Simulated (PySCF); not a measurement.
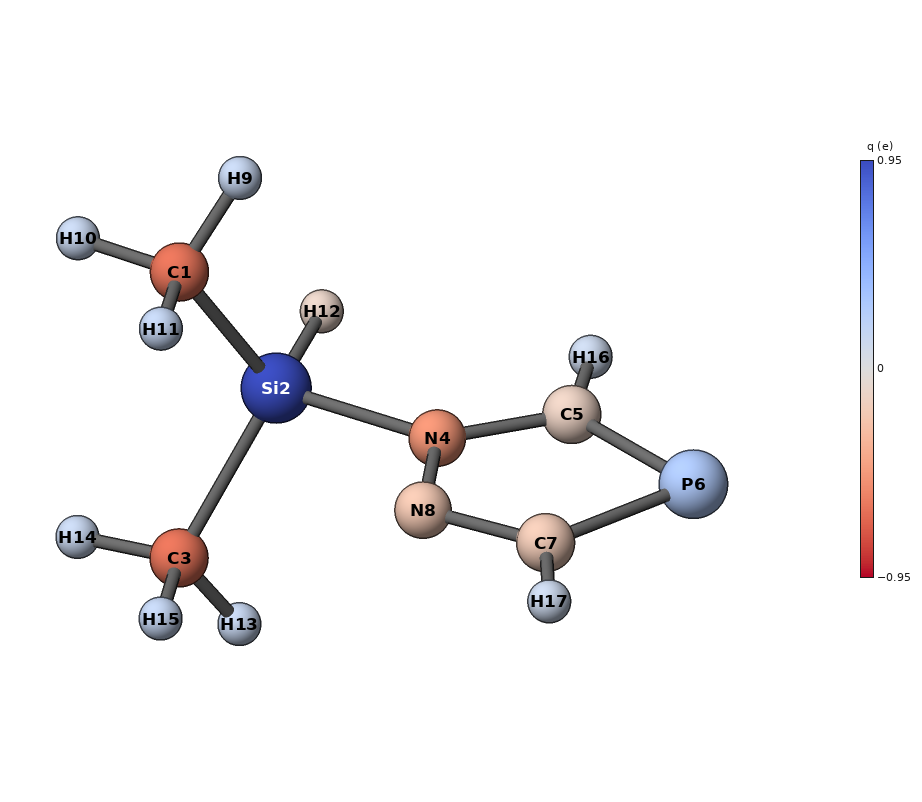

Atoms are coloured by their Mulliken charges. The geometry was computed by an optimisation with GFN2-xTB. No frequency run is at hand to confirm it as a minimum. Properties computed with PBE0/pcSseg-1, gas phase (PySCF 2.14.0).

> Which atom carries the highest charge (most positive or least negative)?

Si2 (0.94 e).

> And the lowest?

C1, C3 (−0.62 e).

List the Mulliken charges.

```
atom  value (e)
  C1      −0.62
 Si2       0.94
  C3      −0.62
  N4      −0.49
  C5      −0.12
  P6       0.28
  C7      −0.18
  N8      −0.20
  H9       0.15
 H10       0.14
 H11       0.16
 H12      −0.10
 H13       0.15
 H14       0.14
 H15       0.16
 H16       0.12
 H17       0.12
```

Mulliken values depend strongly on the basis set and can even reverse the polarity of a bond. The geometry is semi-empirical. Around P, Si such bond lengths and angles can be off by a tenth of an ångström or more and by several degrees, and values that hang on the shape move with them.

The PBE0/pcSseg-1 NMR shielding run behind this (17 atoms in its input) needed 31 s (wall time) on one thread of Intel Xeon Platinum 8488C, with a peak memory of 0.86 GiB. The host was shared with other jobs, which can slow a run.
